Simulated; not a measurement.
```xyz
4
charge 0, multiplicity 1
F    -0.8729   -0.3981    1.6773
Si    0.0987    0.2042    0.5681
Si    1.0267    0.6150   -1.2744
H    -0.2525   -0.4212   -0.9710
```

What structure does this define?

Formula FHSi₂. All atoms lie on one plane.

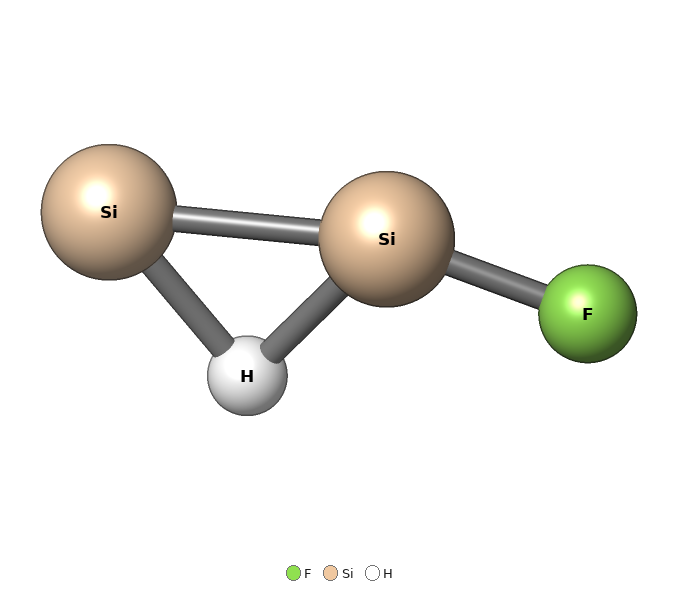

Source: calculation with the program.

Timing: a run of the wB97M-V/def2-TZVPP calculation behind this (4 atoms in its input) took 3.1 s on 2 threads of Intel Xeon 6975P-C. The host was shared with other jobs. The program was a development build.
